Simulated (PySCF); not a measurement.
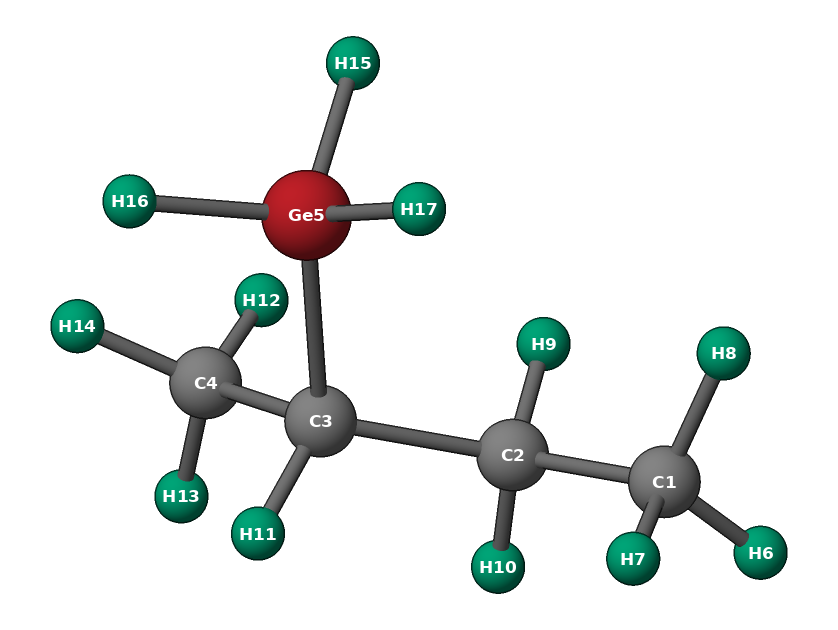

The questions are on isotropic NMR shieldings of the C atoms. Geometry: a frame of a GFN2-xTB molecular-dynamics simulation, not a minimum. Level of theory: GIAO PBE0/pcSseg-1 NMR shielding, non-relativistic, gas phase (PySCF 2.14.0).

Q: Which C atom is the most shielded (lowest chemical shift)?

A: C1 (166.5 ppm).

Q: Which C atom is the least shielded (highest chemical shift)?

A: C2 (159.3 ppm).

Q: How wide is the range of C shifts?

A: 7.2 ppm.

Give the isotropic NMR shieldings of the C atoms atom by atom.

| atom | σ (ppm) |
| --- | --- |
| C1 | 166.5 |
| C2 | 159.3 |
| C3 | 164.7 |
| C4 | 164.5 |

The PBE0/pcSseg-1 NMR shielding run behind this (17 atoms in its input) took 53 s (wall time) on one thread (processor not recorded).
